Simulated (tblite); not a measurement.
**C₅H₁₂AlN: frequency calculation**

The run: frequency calculation of C₅H₁₂AlN. Method and program: GFN2-xTB harmonic vibrations, gas phase (tblite 0.8.0).

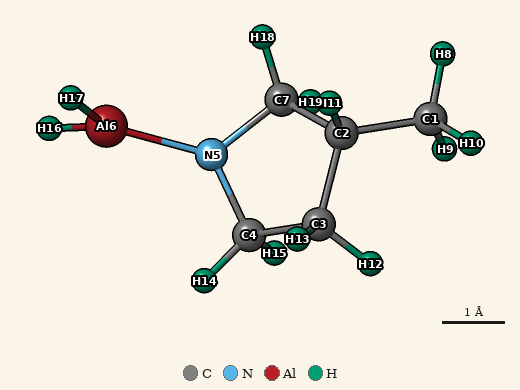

Figure 1. The structure (ball-and-stick view, seen at a tilt; atoms are numbered from 1 in the order of the input). Sticks mark near contacts.

## Input file
```
{"job": {"kind": "ir", "xc": "GFN2-xTB", "basis": "xTB"}, "charge": 0, "multiplicity": 1}
C     -2.324841    -0.479258     0.461715
C     -0.924699     0.103955     0.596101
C     -0.610560     1.184648    -0.461721
C      0.621390     0.646260    -1.203270
N      1.286583    -0.215100    -0.231177
Al     2.997703    -0.240319     0.286487
C      0.179190    -0.947642     0.372792
H     -2.478340    -1.270105     1.193295
H     -2.471517    -0.896934    -0.532462
H     -3.073904     0.291912     0.627536
H     -0.811731     0.529025     1.596656
H     -1.447567     1.339586    -1.140721
H     -0.374617     2.132580     0.019891
H      1.298881     1.432750    -1.543119
H      0.302257     0.059970    -2.075431
H      4.055735    -1.049130    -0.494611
H      3.454593     0.537956     1.539228
H      0.502176    -1.431529     1.297735
H     -0.190535    -1.719376    -0.316385
```

The first line tells a small driver script what to run in tblite; the rest is the geometry in Å.

Command:
```bash
OMP_NUM_THREADS=1 python <driver script> task.json out
```

## Log
```
mode    cm-1     km/mol
  1      41.1      0.05
  2      55.1      0.01
  3      73.2      0.18
  4      97.7      0.43
  5     236.4      0.10
  6     307.3      0.97
  7     340.9      0.39
  8     401.2     46.20
  9     428.7     20.46
 10     458.0      4.78
 11     600.1      0.21
 12     616.5    208.47
 13     711.4      7.49
 14     816.5    290.36
 15     848.6     80.49
 16     893.9      2.42
 17     939.3      5.37
 18     957.9      1.22
 19     990.3     11.60
 20    1028.3     27.41
 21    1047.8     31.28
 22    1088.3     14.29
 23    1109.3     22.17
 24    1137.5     22.96
 25    1148.1      2.40
 26    1183.4      2.81
 27    1206.6      0.41
 28    1255.7     39.32
 29    1278.0     19.06
 30    1293.7     22.97
 31    1301.0      5.29
 32    1305.7      8.51
 33    1336.0      0.70
 34    1410.8      2.46
 35    1475.3      0.99
 36    1478.6      0.51
 37    1489.6      0.70
 38    1503.2      1.43
 39    1504.1      2.41
 40    1781.8    445.79
 41    1795.8    128.05
 42    2869.9     33.47
 43    2875.1     88.70
 44    2945.4     23.57
 45    2953.8     36.86
 46    2956.1     59.39
 47    3001.1     49.52
 48    3009.9     27.88
 49    3027.0     54.00
 50    3029.1     43.42
 51    3035.7     32.28
```

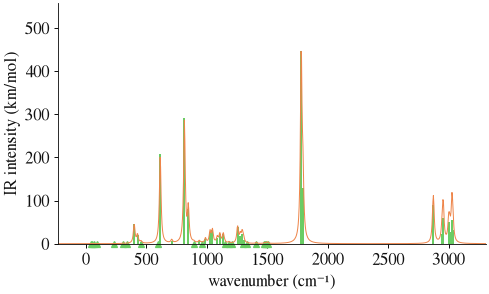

Figure 2. Harmonic infrared spectrum, unscaled: sticks (degenerate modes added up, dark ones marked on the axis) with a Lorentzian envelope of 16 cm⁻¹ full width, scaled to the tallest stick. 51 modes from 41 to 3036 cm⁻¹, none imaginary. The strongest line is at 1782 cm⁻¹ (446 km/mol).

## Results in brief

| quantity | value |
| --- | --- |
| outcome | converged |
| total energy | −567.3357 eV |
| zero-point energy | 98.1770 kcal/mol |
| hardware | 1 CPU thread, shared host |
| wall time | 0.55 s |
| peak memory | 0.18 GiB |

Hardware: one thread of Arm Neoverse V2. The machine was shared with other jobs.
